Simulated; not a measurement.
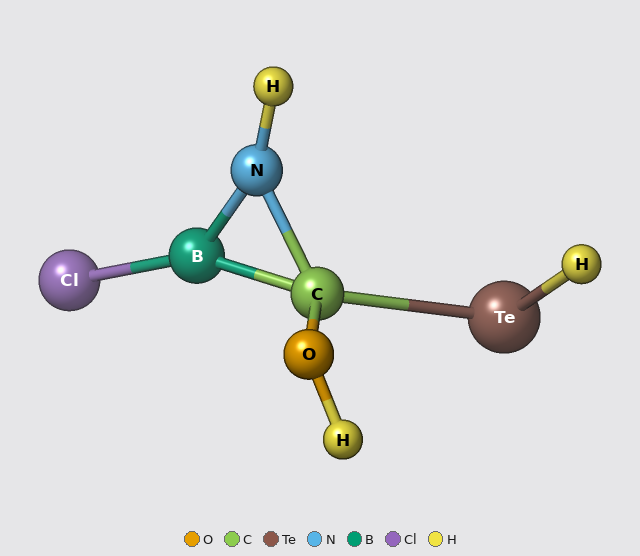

Starting geometry of the run.

Input file:

```yaml
crystal:
  periodic: [false, false, false]
  atoms:
    - {symbol: O, position_ang: [-0.217935, -1.281768, 0.819727]}
    - {symbol: C, position_ang: [-0.108505, -0.180951, -0.031032]}
    - {symbol: Te, position_ang: [0.848615, -0.675005, -1.909728]}
    - {symbol: N, position_ang: [0.263625, 1.019461, 0.658439]}
    - {symbol: B, position_ang: [-0.984180, 1.087185, 0.146271]}
    - {symbol: Cl, position_ang: [-2.399731, 2.049850, -0.003438]}
    - {symbol: H, position_ang: [-0.562683, -2.019636, 0.307394]}
    - {symbol: H, position_ang: [2.165648, -1.361343, -1.166075]}
    - {symbol: H, position_ang: [1.083649, 1.315907, 1.161342]}
basis:
  gaussian: {orbitals: def2-SVP}
hamiltonian: {xc: {name: r2SCAN}, dispersion: d4}
md: {timestep: 1 fs, n_steps: 20, ensemble: nve, temperature: 1000, initial_velocities: maxwell_boltzmann, seed: 189}
```

Command:

```sh
dft run in.yaml --threads 4 --pin off --events-out ev --progress --plain --max-ram 10444MiB
```

Output (its end):

```
mean field -25105.81134441 eV, -922.6215495770 hartree, gradient 2.1e-5 eV, S^2 0.000000; 0 other end points of the search recorded, 0 dependent functions left out
the calculation of the forces begins
reference -25105.81135347 eV, -922.6215499098 hartree; 35, 35 occupied and 80, 80 virtual orbitals, 1316 factors
1316 factors; their error is unknown
mean field -25105.81134441 eV, -922.6215495770 hartree, gradient 3.1e-5 eV, S^2 0.000000; 1 other end points of the search recorded, 0 dependent functions left out
the calculation of the forces begins
reference -25105.81135347 eV, -922.6215499098 hartree; 35, 35 occupied and 80, 80 virtual orbitals, 1316 factors
md step    20: t =    20.00 fs  T =   471.3 K  F+E_penalty+E_count = -25105.87800250 eV  E_kin = 0.426445 eV  conserved = -25105.45155723 eV  (32 SCF iters, 3 dispersion substeps)
Total energy: -25105.87801155 eV, -922.6239995493 hartree
Atom 0 at    -0.070771    -1.437641     0.790997 Å, force     0.203151     1.933203     0.176411 eV/Å
Atom 1 at    -0.067620    -0.215026     0.007042 Å, force    -0.981256    -1.858846     0.201797 eV/Å
Atom 2 at     0.812909    -0.646808    -1.881885 Å, force     1.820306    -0.804560    -0.347913 eV/Å
Atom 3 at     0.239135     0.991805     0.672112 Å, force    -1.629780    -1.033003     0.288186 eV/Å
Atom 4 at    -0.981605     1.060222     0.110754 Å, force    -0.362852    -1.077586     0.130332 eV/Å
Atom 5 at    -2.343933     2.050339    -0.087620 Å, force    -0.669679     0.512816    -0.221090 eV/Å
Atom 6 at    -0.628934    -2.074780     0.337977 Å, force    -0.232588    -0.060826    -0.312262 eV/Å
Atom 7 at     2.277834    -1.439873    -1.164023 Å, force    -1.405960     0.768237    -0.636701 eV/Å
Atom 8 at     1.085099     1.416503     0.757897 Å, force     3.258659     1.620566     0.721239 eV/Å
Dipole moment:     0.004331     0.160428     0.008989 e Å
```

The run converged.

Timing: the run behind this (9 atoms in its input) took 50 s on 4 threads of Arm Neoverse V2. The host was shared with other jobs. The program was a development build.
